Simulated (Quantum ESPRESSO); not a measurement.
# Bands of MoSe₂ along high-symmetry lines

A single layer of MoSe₂ with a hexagonal cell, 3.3 Å from its lowest to its highest nuclei; a = 3.321 Å in the plane. These bands were taken from a PBE calculation with spin–orbit coupling by Quantum ESPRESSO (a plane-wave cutoff of 1415 eV). Dots are the computed points. Zero is the top of the valence band.

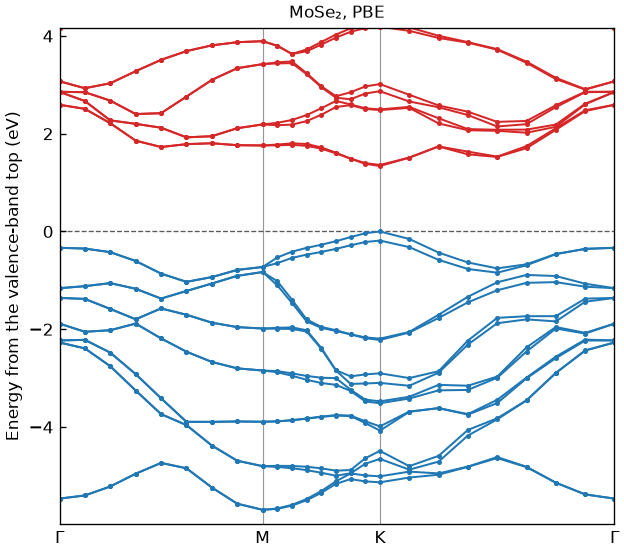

## Exercises

1. Where on the path does the valence band peak?
2. Where is the bottom of the conduction band?
3. Is the gap on this path direct, and how large is it?

## Answers

1. At K.
2. At K.
3. Direct, 1.34 eV.

Gaps from PBE tend to fall short of measured ones, often by a third or more.

Wall times in the study that this comes from, which may hold more runs than are used here (Quantum ESPRESSO's pw.x, PBE, spin-orbit, MoSe2, 3 atoms, cutoff 104 Ry), all on 8 MPI ranks of Arm Neoverse V1, shared host:

| run | k-mesh | wall time |
| --- | --- | --- |
| SCF | 12×12×1 | 3.7 min |
| bands at fixed density | – | 66 s |

Each time is that of one step. Some steps read the files of earlier runs, which need not all be listed here.

[This study's Quantum ESPRESSO runs used version 7.5.]
